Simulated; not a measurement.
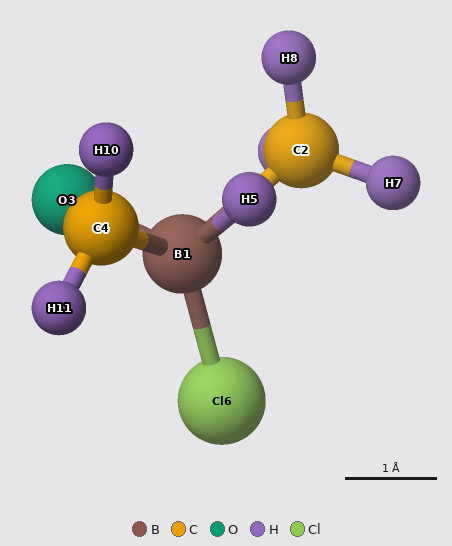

**Figure 1.** The structure (ball-and-stick view, seen at a tilt; atoms are numbered from 1 in the order of the input).

# Two runs on C$_{2}$H$_{6}$BClO

System: C$_{2}$H$_{6}$BClO.
Method of run 1: RKS r2SCAN0-D4/def2-TZVPP.

The geometry comes from this level: PBE0-D4/def2-TZVP. Text and figures count atoms from 1; the logs count them from 0 in places.

## Input file, run 1
```yaml
crystal:
  periodic: [false, false, false]
  atoms:
    - {symbol: B, position_ang: [0.186243, -0.620912, -0.082451]}
    - {symbol: C, position_ang: [0.621015, 0.930858, -0.793040]}
    - {symbol: O, position_ang: [-1.130964, -1.010371, -0.373228]}
    - {symbol: C, position_ang: [-1.017712, -0.580406, 0.968269]}
    - {symbol: H, position_ang: [0.185433, 0.537318, 0.454019]}
    - {symbol: Cl, position_ang: [1.616415, -1.687849, 0.015810]}
    - {symbol: H, position_ang: [1.562207, 1.372550, -0.470447]}
    - {symbol: H, position_ang: [-0.167448, 1.678668, -0.888782]}
    - {symbol: H, position_ang: [0.773523, 0.475554, -1.773656]}
    - {symbol: H, position_ang: [-1.645663, 0.273102, 1.225556]}
    - {symbol: H, position_ang: [-0.983048, -1.368512, 1.718148]}
basis:
  gaussian: {orbitals: def2-TZVPP}
hamiltonian: {xc: {name: r2SCAN0}, dispersion: d4}
```

Launched with:
```bash
dft run in.yaml --threads 4 --pin off --events-out ev --progress --plain --max-ram 9574MiB
```

Hardware: 4 threads of Arm Neoverse V1, 23 GiB of memory available, shared host.

## Output (run 1)
```
Functional definition: r2SCAN0
  parameter a = 0.25
  parameter k0 = 0.174
  parameter k1 = 0.065
  parameter a1 = 4.9479
  exchange = (1 - a)*r2scan_x(k0 = k0, k1 = k1, a1 = a1) + a*exact_x
  correlation = r2scan_c
1359 factors; their error is unknown
mean field evaluation 1: about -17408.7289 eV, gradient 5.6e1 eV
mean field evaluation 2: about -17406.0809 eV, gradient 6.7e1 eV
mean field evaluation 4: about -17415.3274 eV, gradient 2.7e0 eV
mean field evaluation 8: about -17415.3444 eV, gradient 5.0e-2 eV
mean field evaluation 16: about -17415.3705 eV, gradient 1.3e-4 eV
mean field -17415.37051574 eV, -640.0030618915 hartree, gradient 2.9e-5 eV, S^2 0.000000; 0 other end points of the search recorded, 0 dependent functions left out
reference -17415.37052499 eV, -640.0030622314 hartree; 24, 24 occupied and 226, 226 virtual orbitals, 1359 factors
Total energy: -17415.43427018 eV, -640.0054048237 hartree
```

The input of run 2 differs as follows (lines with − go, lines with + come):
```diff
-    - {symbol: B, position_ang: [0.186243, -0.620912, -0.082451]}
-    - {symbol: C, position_ang: [0.621015, 0.930858, -0.793040]}
-    - {symbol: O, position_ang: [-1.130964, -1.010371, -0.373228]}
-    - {symbol: C, position_ang: [-1.017712, -0.580406, 0.968269]}
-    - {symbol: H, position_ang: [0.185433, 0.537318, 0.454019]}
-    - {symbol: Cl, position_ang: [1.616415, -1.687849, 0.015810]}
-    - {symbol: H, position_ang: [1.562207, 1.372550, -0.470447]}
-    - {symbol: H, position_ang: [-0.167448, 1.678668, -0.888782]}
-    - {symbol: H, position_ang: [0.773523, 0.475554, -1.773656]}
-    - {symbol: H, position_ang: [-1.645663, 0.273102, 1.225556]}
-    - {symbol: H, position_ang: [-0.983048, -1.368512, 1.718148]}
+    - {symbol: B, position_ang: [0.092246, -1.581404, 0.467142]}
+    - {symbol: C, position_ang: [0.711914, 1.603363, -0.889007]}
+    - {symbol: O, position_ang: [-0.993030, -1.637906, -0.291565]}
+    - {symbol: C, position_ang: [-1.171899, -1.077900, 1.104811]}
+    - {symbol: H, position_ang: [0.732781, 1.578248, 0.200984]}
+    - {symbol: Cl, position_ang: [1.754870, -1.987442, 0.344550]}
+    - {symbol: H, position_ang: [1.657136, 1.223838, -1.276037]}
+    - {symbol: H, position_ang: [0.568376, 2.631003, -1.221890]}
+    - {symbol: H, position_ang: [-0.105223, 0.984323, -1.259253]}
+    - {symbol: H, position_ang: [-1.445466, -0.027099, 1.095958]}
+    - {symbol: H, position_ang: [-1.801701, -1.709024, 1.724506]}
```

Predict how the results change.

With the same method and basis, run 2 lies 32.4 kcal/mol lower.

## Output (run 2)
```
Functional definition: r2SCAN0
  parameter a = 0.25
  parameter k0 = 0.174
  parameter k1 = 0.065
  parameter a1 = 4.9479
  exchange = (1 - a)*r2scan_x(k0 = k0, k1 = k1, a1 = a1) + a*exact_x
  correlation = r2scan_c
1359 factors; their error is unknown
mean field evaluation 1: about -17408.5337 eV, gradient 6.2e1 eV
mean field evaluation 2: about -17404.3089 eV, gradient 7.7e1 eV
mean field evaluation 4: about -17416.7326 eV, gradient 3.0e0 eV
mean field evaluation 8: about -17416.7538 eV, gradient 5.3e-2 eV
mean field evaluation 16: about -17416.7810 eV, gradient 7.3e-5 eV
mean field -17416.78095834 eV, -640.0548947009 hartree, gradient 2.2e-5 eV, S^2 0.000000; 0 other end points of the search recorded, 0 dependent functions left out
reference -17416.78096834 eV, -640.0548950683 hartree; 24, 24 occupied and 226, 226 virtual orbitals, 1359 factors
Total energy: -17416.83801023 eV, -640.0569913190 hartree
```

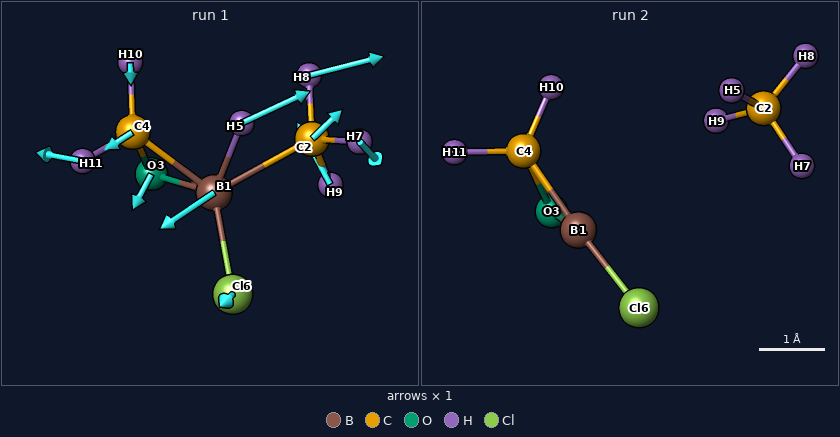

**Figure 2.** The two input geometries at one scale (ball-and-stick view, seen at a tilt). The teal arrows on the first give the shifts of the atoms after the best rigid fit, at true length. H8 moves most after the best rigid fit: 1.24 Å. By element the largest moves are H 1.24 Å, B 1.11 Å, C 0.69 Å, O 0.67 Å, Cl 0.48 Å. Among the contacts that change: B1–H5 1.276 → 3.235 Å, B1–C2 1.761 → 3.517 Å, C2–H5 1.378 → 1.090 Å, O3–C4 1.413 → 1.515 Å.

## The two runs side by side

| quantity | run 1 | run 2 |
| --- | --- | --- |
| outcome | converged | converged |
| total energy (hartree) | −640.005405 | −640.056991 |
| basis functions | 250 | 250 |
| wall time (shared host) | 4.6 s | 4.2 s |
